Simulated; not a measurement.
```sh
dft run in.yaml --threads 2 --pin off --events-out ev --progress --plain --max-ram 4352MiB
```

```yaml
crystal:
  periodic: [false, false, false]
  atoms:
    - {symbol: H, position_ang: [-1.052115, 0.502794, 0.714743]}
    - {symbol: O, position_ang: [-0.576757, -1.288037, 0.055398]}
    - {symbol: C, position_ang: [0.416733, -1.135278, -0.613952]}
    - {symbol: H, position_ang: [0.918876, -1.962023, -1.135266]}
    - {symbol: O, position_ang: [1.039390, 0.004768, -0.821096]}
    - {symbol: H, position_ang: [0.549938, 0.717465, -0.331146]}
    - {symbol: O, position_ang: [-0.713240, 1.410279, 0.621636]}
    - {symbol: H, position_ang: [-0.582823, 1.750132, 1.509684]}
basis:
  gaussian: {orbitals: def2-TZVPP}
correlation: {method: ccsd_t}
```

What structure does this define?

Formula CH4O3. Judged by distances it falls into 2 fragments: H2O, CH2O2. The point group is C1. Coordination: 1 C trigonal planar; 2 O bent.

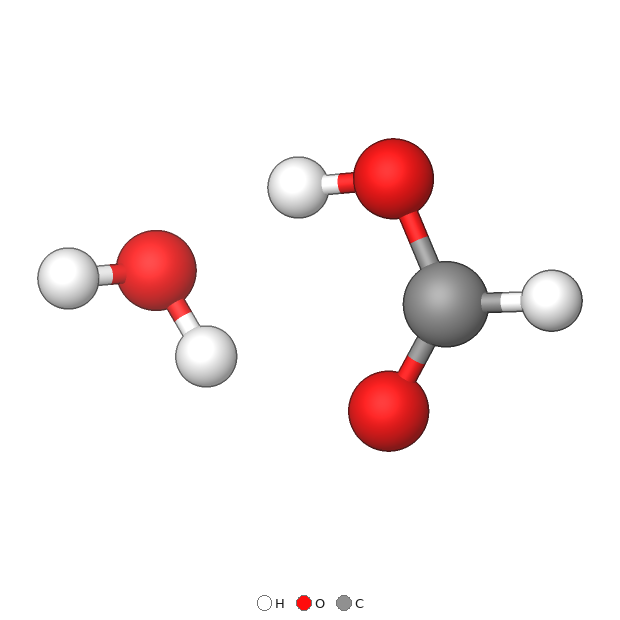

The CCSD(T)/def2-TZVPP run behind this (8 atoms in its input) took 20 s of wall time on 2 threads (processor not recorded). The program was a development build.
